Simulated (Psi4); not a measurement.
# SnNH$_{2}$F: single-point calculation

The run: single-point calculation of SnNH$_{2}$F. Method and program: SCS(N)-MP2/def2-SVPD, RHF (Psi4 1.11).

The run did not end well. The geometry comes from this level: PBE0-D4/def2-TZVP.

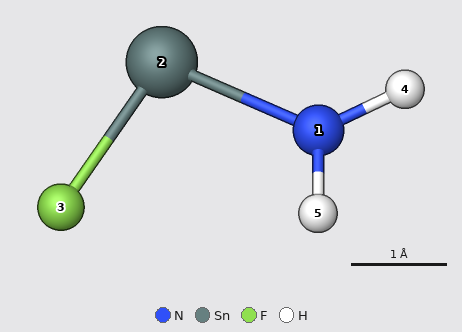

**Figure 1.** The structure (ball-and-stick view, seen at a tilt; atoms are numbered from 1 in the order of the input). Sticks mark near contacts. Bond lengths as drawn: F–Sn 1.95 Å, H–N 1.01 Å and N–Sn 2.00 Å.

**The input (fh2nsn.py)**
```python
import psi4

psi4.set_memory('1600 MB')
psi4.set_num_threads(1)
psi4.core.set_output_file('fh2nsn.out', False)

with open('fh2nsn.xyz') as f:
    atoms = ''.join(f.readlines()[2:])
molecule = psi4.geometry('0 1\n' + atoms + '')

psi4.set_options({
    'basis': 'def2-SVPD',
    'reference': 'rhf',
    'num_frozen_docc': 6,
    'maxiter': 6,
})

result, w = psi4.energy("scs(n)-mp2", return_wfn=True)
print('E =', round(result, 9))
```

**File fh2nsn.xyz**
```
5
FH2NSn
N     -0.302900     0.495500    -0.393300
Sn     0.338900    -0.053700     1.423200
F      0.966900    -1.775900     0.754300
H     -0.746800     1.369300    -0.629100
H     -0.206200    -0.108900    -1.196600
```

Run on 1 thread of INTEL XEON PLATINUM @ 2.30GHz (Emerald Rapids), 24 GiB of memory available, shared host.

Command:
```bash
python fh2nsn.py
```

**What the program printed**
```
=> Loading Basis Set <=

    Name: DEF2-SVPD
    Role: ORBITAL
    Keyword: BASIS

    !!!  WARNING: ECP capability is in beta. Please check occupations closely.  !!!

         ---------------------------------------------------------
                                   SCF
                              RHF Reference
                        1 Threads,   1525 MiB Core
         ---------------------------------------------------------

  ==> Geometry <==

    Molecular point group: c1
    Full point group: C1

    Geometry (in Angstrom), charge = 0, multiplicity = 1:

       Center              X                  Y                   Z               Mass
    ------------   -----------------  -----------------  -----------------  -----------------
         N           -0.650193163314     0.701860476768    -1.539883289532    14.003074004430
         SN          -0.008393163314     0.152660476768     0.276616710468   119.902201630000
         F            0.619606836686    -1.569539523232    -0.392283289532    18.998403162730
         H           -1.094093163314     1.575660476768    -1.775683289532     1.007825032230
         H           -0.553493163314     0.097460476768    -2.343183289532     1.007825032230

  Running in c1 symmetry.

  Rotational constants: A =      0.31349  B =      0.22786  C =      0.13195 [cm^-1]
  Rotational constants: A =   9398.24767  B =   6831.00097  C =   3955.78627 [MHz]
  Nuclear repulsion =  125.308124882580273

  Charge       = 0
  Multiplicity = 1
  Electrons    = 40
  Nalpha       = 20
  Nbeta        = 20

  ==> Algorithm <==

  SCF Algorithm Type is PK.
  DIIS enabled.
  MOM disabled.
  Fractional occupation disabled.
  Guess Type is SAD.
  Energy threshold   = 1.00e-08
  Density threshold  = 1.00e-08
  Integral threshold = 1.00e-12

  ==> Primary Basis <==

  Basis Set: DEF2-SVPD
    Blend: DEF2-SVPD
    Number of shells: 37
    Number of basis functions: 91
    Number of Cartesian functions: 98
    Spherical Harmonics?: true
    Max angular momentum: 2

  Core potential: DEF2-SVPD
    Number of shells: 4
    Number of ECP primitives: 18
    Number of ECP core electrons: 28
    Max angular momentum: 3

  ==> Integral Setup <==

  Using in-core PK algorithm.
   Calculation information:
      Number of atoms:                   5
      Number of AO shells:              37
      Number of primitives:             66
      Number of atomic orbitals:        98
      Number of basis functions:        91

      Integral cutoff                 1.00e-12
      Number of threads:                 1

  Performing in-core PK
  Using 17526782 doubles for integral storage.
  We computed 242173 shell quartets total.
  Whereas there are 247456 unique shell quartets.

  ==> DiskJK: Disk-Based J/K Matrices <==

    J tasked:                  Yes
    K tasked:                  Yes
    wK tasked:                  No
    Memory [MiB]:             1144
    Schwarz Cutoff:          1E-12

  Minimum eigenvalue in the overlap matrix is 2.2427295044E-04.
  Reciprocal condition number of the overlap matrix is 3.2803296693E-05.
    Using symmetric orthogonalization.

  ==> Pre-Iterations <==

  SCF Guess: Superposition of Atomic Densities via on-the-fly atomic UHF (no occupation information).

   -------------------------
    Irrep   Nso     Nmo
   -------------------------
     A         91      91
   -------------------------
    Total      91      91
   -------------------------

  ==> Iterations <==

                        Total Energy        Delta E     RMS |[F,P]|

   @RHF iter SAD:  -366.32416750773143   -3.66324e+02   0.00000e+00
   @RHF iter   1:  -368.13653830809682   -1.81237e+00   7.44858e-03 DIIS/ADIIS
   @RHF iter   2:  -368.26398674504929   -1.27448e-01   5.01759e-03 DIIS/ADIIS
   @RHF iter   3:  -368.34197954386741   -7.79928e-02   5.09002e-04 DIIS/ADIIS
   @RHF iter   4:  -368.34327697807868   -1.29743e-03   1.52341e-04 DIIS/ADIIS
   @RHF iter   5:  -368.34348233794645   -2.05360e-04   3.49313e-05 DIIS
   @RHF iter   6:  -368.34349468420146   -1.23463e-05   1.63964e-05 DIIS

PsiException: Could not converge SCF iterations in 6 iterations.

  Failed to converge.
```

**Standard output**
```
Traceback (most recent call last):
  [frames left out]
psi4.driver.p4util.exceptions.SCFConvergenceError: Could not converge SCF iterations in 6 iterations.
```

**What the run reported**

- outcome: not converged
- wall time: 2.1 s
- peak memory: 0.32 GiB

Some settings of this run were drawn to be unusual or wrong (maxiter set to 6). The run did not converge: “psi4.driver.p4util.exceptions.SCFConvergenceError: Could not converge SCF iterations in 6 iterations.” Its last values are not results.
